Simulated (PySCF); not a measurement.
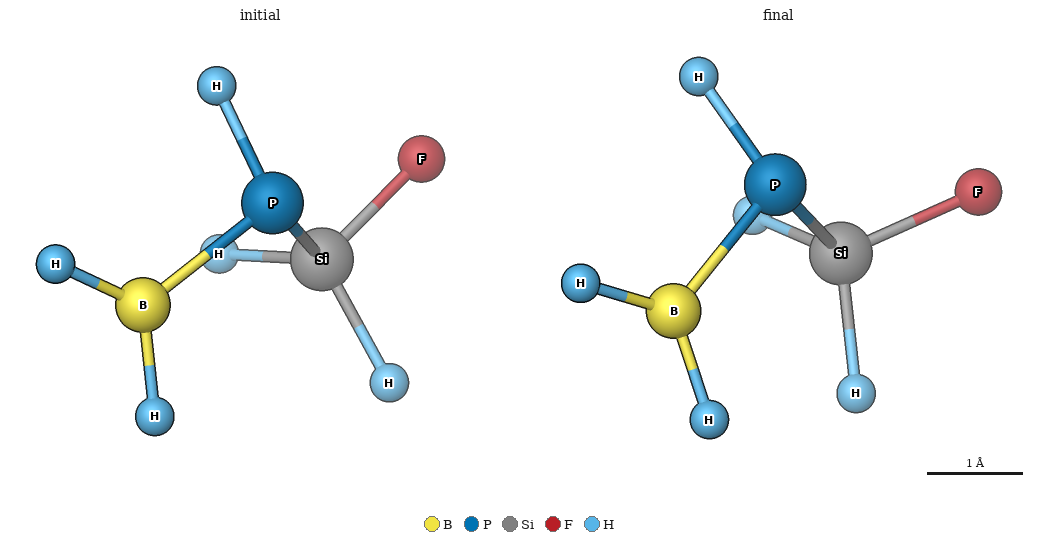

The structure of BSiPH$_{5}$F before (left) and after (right) a relaxation, at one scale.

The picture is a ball-and-stick view, seen from a free direction.

The start comes from GFN2-xTB. Its atoms were then displaced at random by about 0.01 Å.

The calculation used PySCF, PBE0-D3(BJ)/def2-SVP geometry optimisation, gas phase. 

**What changed between the two?**

The largest move after the best rigid fit is that of an H atom, 0.56 Å. By element the largest moves are H 0.56 Å, F 0.54 Å, P 0.28 Å, B 0.14 Å, Si 0.06 Å. Some distances before and after: F–Si 1.565 → 1.626 Å, B–H 1.155 → 1.205 Å, H–P 1.376 → 1.418 Å, H–Si 1.454 → 1.488 Å. Among the angles between lasting bonds that change: P–Si–F 105.4° → 110.0°, P–Si–H 116.3° → 111.9°, B–P–H 104.3° → 108.5°. Among other motions, groups turn about P–Si by about 35°. After 10 geometry steps the energy has fallen by 5.15 kcal/mol.

Run time: the PBE0-D3(BJ)/def2-SVP geometry optimisation behind this (9 atoms in its input) needed 47 s of wall time on one thread of Arm Neoverse N1, with a peak memory of 0.37 GiB. The host was shared with other jobs.
